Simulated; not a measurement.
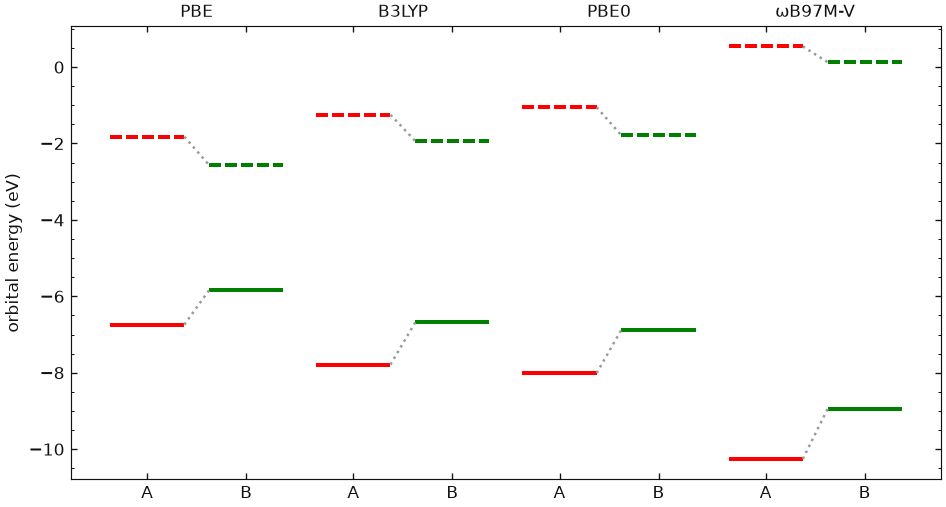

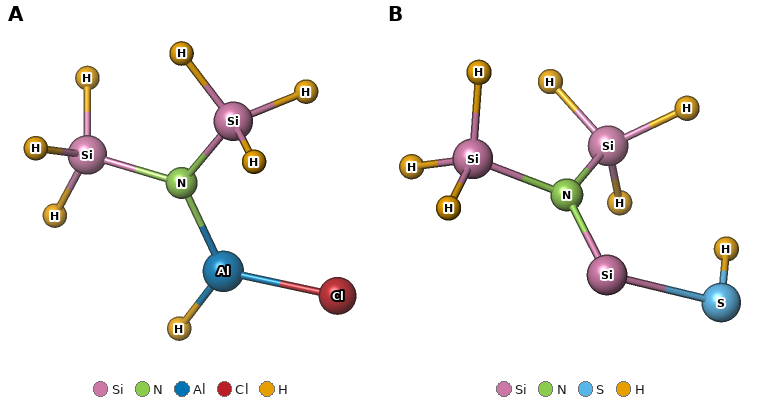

One change: A, AlSi₂NH₇Cl (SMILES [SiH3][N]([SiH3])[AlH][Cl]), becomes B, Si₃NH₇S (SMILES [SiH3]N([SiH3])[Si]S). AlHCl (bound through Al) on N is replaced by SiHS (bound through Si). HOMO (solid) and LUMO (dashed) computed in def2-TZVPP at PBE0-D4/def2-TZVP geometries, both minima by their frequencies, gas phase. Empty levels above zero depend strongly on the basis.

Question: What does the change do to HOMO and LUMO?

Answer: PBE: the HOMO rises by 0.90 eV, the LUMO falls by 0.74 eV, and the separation goes from 4.92 to 3.28 eV. B3LYP: the HOMO rises by 1.10 eV, the LUMO falls by 0.69 eV, and the separation goes from 6.54 to 4.75 eV. PBE0: the HOMO rises by 1.13 eV, the LUMO falls by 0.74 eV, and the separation goes from 6.96 to 5.08 eV. ωB97M-V: the HOMO rises by 1.31 eV, the LUMO falls by 0.41 eV, and the separation goes from 10.79 to 9.08 eV.

Question: Do the functionals agree on the effect?

Answer: They agree on the direction for both levels; the HOMO shift lies between 0.90 and 1.31 eV and the LUMO shift between −0.74 and −0.41 eV, while the separations themselves differ by up to 5.9 eV between functionals.

Caveats: one conformer of each flexible molecule.
